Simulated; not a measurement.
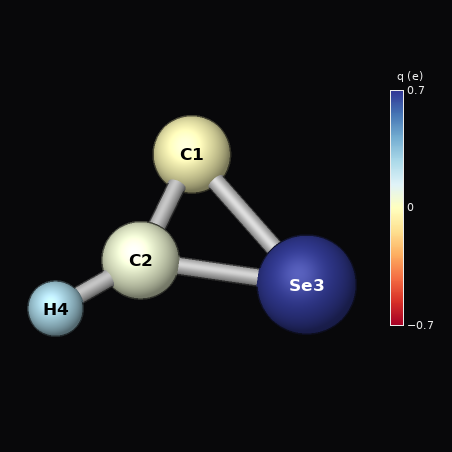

Atoms are coloured by their Mulliken charges. The species has charge +1 and is a spin singlet. The geometry was computed by an optimisation with PBE0-D4/def2-TZVP. No frequency run is at hand to confirm it as a minimum. Method: RKS PBE0-D4/def2-TZVP.

Q: Which atom carries the highest charge (most positive or least negative)?

A: Se3 (0.69 e).

Q: And the lowest?

A: C1 (−0.02 e).

Give the Mulliken charges atom by atom.

| atom | value (e) |
| --- | --- |
| C1 | −0.02 |
| C2 | 0.06 |
| Se3 | 0.69 |
| H4 | 0.28 |

Mulliken values depend strongly on the basis set and can even reverse the polarity of a bond.

Run time: the PBE0-D4/def2-TZVP run behind this (4 atoms in its input) needed 12 s on 2 threads of Arm Neoverse V2. The host was shared with other jobs. The program was a development build.
